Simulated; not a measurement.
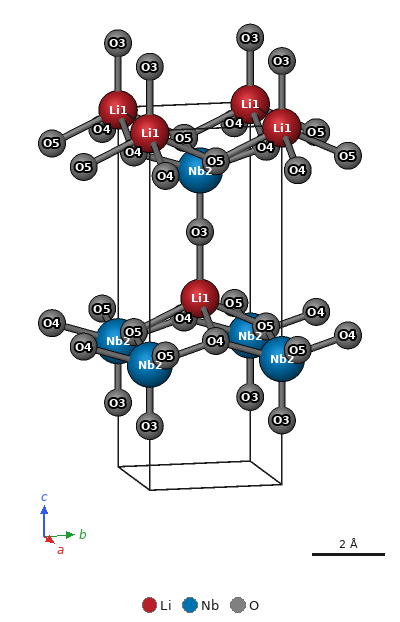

Figure 1. The input geometry (ball-and-stick view of the cell 2 times as large as that of the calculation, set on its symmetry axes, seen slightly off an axis; bonded neighbours outside the cell are drawn too; atoms are numbered from 1 in the order of the input). An atom can appear more than once, as a periodic image.

# Run report: LiNbO₃, single-point calculation

LiNbO₃ (I4mm, 5 atoms in the cell), computed with DFT PBEsol, scalar-relativistic, plane waves, PAW.

The structure was made by a generator, so it may or may not be a known phase. The run did not end well. Figures and captions count atoms from 1; the log counts them from 0 in places.

### Input
```yaml
crystal:
  lattice:
    - [-1.9058758076, 1.9058758076, 5.1214904433]
    - [1.9058758076, -1.9058758076, 5.1214904433]
    - [1.9058758076, 1.9058758076, -5.1214904433]
  atoms:
    - { symbol: Li, position: [0.9930821762, 0.9930821762, 0.0] }
    - { symbol: Nb, position: [0.349242822, 0.349242822, 0.0] }
    - { symbol: O, position: [0.1784785337, 0.1784785337, 0.0] }
    - { symbol: O, position: [0.907403529, 0.407403529, 0.5] }
    - { symbol: O, position: [0.407403529, 0.907403529, 0.5] }
basis:
  ecutwfc: 420
kpoints:
  mp_grid: { grid: [10, 10, 10] }
  band_path:
    path:
      - [[0.0, 0.0, 0.0], [0.0, 0.0, 0.5], [0.25, 0.25, 0.25], [0.0, 0.5, 0.0], [0.0, 0.0, 0.0], [0.5, 0.5, -0.5], [0.28462075, 0.71537925, -0.28462075]]
      - [[-0.28462075, 0.28462075, 0.28462075], [0.0, 0.0, 0.0]]
      - [[0.0, 0.0, 0.5], [-0.0692415, 0.0692415, 0.5]]
      - [[0.5, 0.5, -0.0692415], [0.5, 0.5, -0.5]]
    npoints: 14
hamiltonian:
  xc: pbesol
scf:
  occupations: { method: gaussian, width: 0.02 }
  n_extra_bands: 12
output:
  forces: true
  stress: true
  eigenvalues: true
  populations: true
  dos: { projected: true, de: 0.02, nscf_kmesh: { grid: [15, 15, 15] } }
  bader: true
  write_density: true
  write_potential: true
  elf: true
  volumetric_format: npy
```

Run on 1 thread of Arm Neoverse V2, 24 GiB of memory available, shared host.

Command:
```bash
dft run input.yaml --threads 1 --pin off --max-ram 2560MiB --backend cpu --events-out ev --progress --plain --runs-dir out
```

### Output
```
scf.n_extra_bands = 12 over 17 filled bands (N_el = 34.0): the run solves 29 bands
Engine: dft, aarch64-unknown-linux-gnu
Pseudopotentials: kind: paw
Pseudopotential: Li, paw, valence charge 3, recommended cutoff 420 eV (normal), Li.paw
Pseudopotential: Nb, paw, valence charge 13, recommended cutoff 420 eV (normal), Nb.paw
Pseudopotential: O, paw, valence charge 6, recommended cutoff 420 eV (normal), O.paw
Functional definition: PBEsol
  exchange = pbesol_x
  correlation = pbesol_c
Crystal: 5 atoms, lattice volume = 74.412 Å³
Basis set: ecut = 420 eV, 1485 PW (Γ), exchange–correlation on 80×80×80 points (8 copies of the dense FFT grid, shifted against one another)
Bands: 29, of which v1, the nominal top of the filled ones, is band 17 counted from 1 (16 counted from 0)
Symmetry: 8 space group operations
Space group: I4mm (ITA 107), of the structure as read, at distance tolerance 4.2e-5 Å
k-points: 102 of 1000 (time reversal used)
Non-local potential: Li, projectors of the file, l = 0: 3, l = 1: 2, l = 2: 1
Non-local potential: Nb, projectors of the file, l = 0: 3, l = 1: 2, l = 2: 2, l = 3: 1
Non-local potential: O, projectors of the file, l = 0: 2, l = 1: 2, l = 2: 1
PAW form: soft (Blöchl's): semilocal exchange-correlation on the pseudo side does not see the compensation charge
PAW frozen core: Nb, regenerated for the run's functional, and the local potential with it (the file was generated under x = pbe(κ = 0.804, μ = 0.2195149727645171), c = pbe(β = 0.06672455060314922))
PAW frozen core: O, regenerated for the run's functional, and the local potential with it (the file was generated under x = pbe(κ = 0.804, μ = 0.2195149727645171), c = pbe(β = 0.06672455060314922))
PAW one-centre angular grid: Li, 110 points (default); XC on 64 Gauss nodes
PAW one-centre angular grid: Nb, 590 points (default); XC on 64 Gauss nodes
PAW one-centre angular grid: O, 110 points (default); XC on 64 Gauss nodes
Initial density: superposition of atomic densities (neutral atoms: chi_scale 0, normalization atom), corrected by the library's trained network
Initial wavefunctions: pseudopotential atomic-orbital guess
Functional: x = pbesol(κ = 0.804, μ = 0.12345679012345678), c = pbesol(β = 0.046)
SCF iter   1: F=—  HF=-6386.152844 eV  |F-HF|=—  |Δ(HF+E_count)|=         —  Δρ=1.49e-2  dr2=1.65e-1  ethr=1.77e-3  ⟨swp⟩=6.2  Hψ=14413  notcnv=0  defer=99
preconditioner: auto → none  [insulator: Δε(μ)=1.808 eV  Ē_g=14.970 eV  σ=0.020 eV  W_gap=1.00  n_scr=14 (ndim 8)  ℏωp=21.1 eV  f_vac=0.225  D(μ)=0.00/eV (n_scr^D=0)  ε∞_Penn≈3.0]
SCF iter   2: F=—  HF=-6386.181035 eV  |F-HF|=—  |Δ(HF+E_count)|=   2.82e-2  Δρ=1.85e-2  dr2=3.03e-1  ethr=4.86e-4  ⟨swp⟩=2.6  Hψ=5495  notcnv=0  defer=602
SCF iter   3: F=—  HF=-6386.125043 eV  |F-HF|=—  |Δ(HF+E_count)|=   5.60e-2  Δρ=3.95e-3  dr2=1.33e-2  ethr=4.86e-4  ⟨swp⟩=2.0  Hψ=3717  notcnv=0  defer=602
SCF iter   4: F=—  HF=-6386.123295 eV  |F-HF|=—  |Δ(HF+E_count)|=   1.75e-3  Δρ=1.31e-3  dr2=1.05e-3  ethr=3.91e-5  ⟨swp⟩=2.3  Hψ=4095  notcnv=0  defer=597
SCF iter   5: F=—  HF=-6386.123318 eV  |F-HF|=—  |Δ(HF+E_count)|=   2.27e-5  Δρ=4.01e-4  dr2=8.56e-5  ethr=3.09e-6  ⟨swp⟩=2.0  Hψ=3867  notcnv=0  defer=597
SCF iter   6: F=—  HF=-6386.123411 eV  |F-HF|=—  |Δ(HF+E_count)|=   9.29e-5  Δρ=1.52e-4  dr2=2.72e-5  ethr=2.52e-7  ⟨swp⟩=2.0  Hψ=4975  notcnv=0  defer=597
SCF iter   7: F=—  HF=-6386.123410 eV  |F-HF|=—  |Δ(HF+E_count)|=   3.50e-7  Δρ=3.73e-5  dr2=1.16e-6  ethr=8.00e-8  ⟨swp⟩=1.5  Hψ=2503  notcnv=0  defer=597
SCF iter   8: F=-6386.123412 eV  HF=-6386.123412 eV  |F-HF|=5.00e-8  |Δ(HF+E_count)|=   1.45e-6  Δρ=5.04e-6  dr2=9.86e-9  ethr=2.94e-10  ⟨swp⟩=12.5  Hψ=21476  notcnv=0
SCF 1 converged in 8 iterations: F = -6386.123412 eV  dr2 = 9.86e-9
  greatest PAW one-centre occupation: 1.000 electrons in one spin orbital (limit 2), on the Li atom at site 0 (counted from 0), in its partial waves of l = 0
```

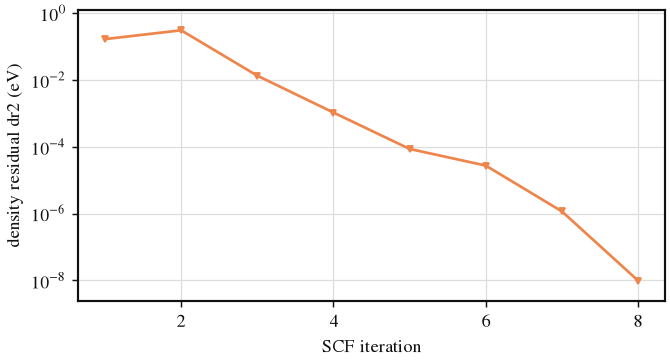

Figure 2. Convergence of the self-consistent field: density residual dr2 against the SCF iteration. The run ended after 8 iterations.

```
NSCF: frozen V_eff on 130 k-points
NSCF: frozen V_eff on 288 k-points
```

### What the run reported

- outcome: stopped at the time limit
- space group (tolerance 0.01 Å): I4mm (107)
- wall time: 1.9 min
- peak memory: 0.61 GiB

The run was cut off by its time limit, so the output is incomplete.
